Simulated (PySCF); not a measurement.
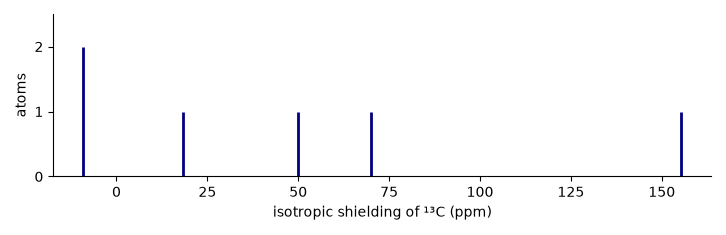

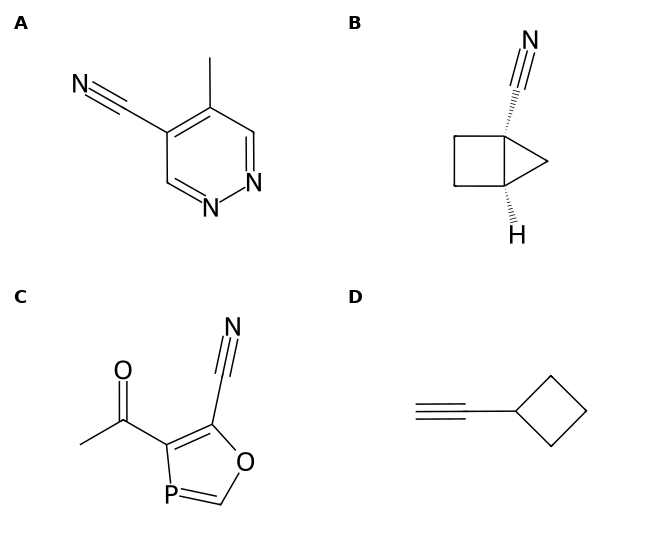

The sticks are computed shieldings of one of the molecules, for one fixed geometry (GFN2-xTB) with near-equal lines merged to their mean. Low shielding means a high chemical shift. Method: GIAO PBE0/pcSseg-1 NMR shielding, non-relativistic, gas phase (PySCF 2.14.0).

> Match the spectrum to a structure.

C, `CC(=O)c1pcoc1C#N`. Its 6 C atoms give lines at −9.2 (2 atoms), 18.3, 50.0, 70.0, 155.4 ppm.

The geometry is semi-empirical. Around P such bond lengths and angles can be off by a tenth of an ångström or more and by several degrees, and values that hang on the shape move with them.

Timing: 4 timed runs behind this (PBE0/pcSseg-1 NMR shielding; inputs of 14 atoms) took 14 to 41 s of wall time each, on one thread (processor not recorded).
